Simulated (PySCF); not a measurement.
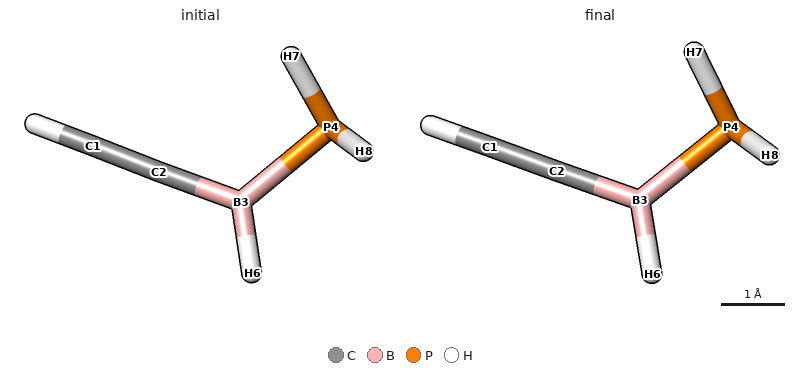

The structure of C2H4BP before (left) and after (right) a relaxation, at one scale.

A stick model, seen at a tilt.

The start comes from GFN2-xTB.

All numbers below come from PBE0-D3(BJ)/def2-SVP geometry optimisation, gas phase in PySCF 2.14.0, density-fitted response routines. 

Summarise the run.

Answer. Over 5 geometry steps the energy falls by 2.09 kcal/mol. Largest force component: 0.91 eV/Å at the start, 0.0046 eV/Å at the end. The atom that moves furthest after the best rigid fit is an H atom (0.11 Å). Largest moves by element: H 0.11 Å, C 0.05 Å, P 0.03 Å, B 0.03 Å. Some distances before and after: H–P 1.382 → 1.420 Å, B–H 1.172 → 1.208 Å, C–H 1.052 → 1.076 Å, C–C 1.207 → 1.220 Å. Bond angles that change, for instance: H–P–H 95.8° → 99.8°, B–P–H 101.0° → 103.3°. The run took of the order of 9 core-seconds on a shared host.
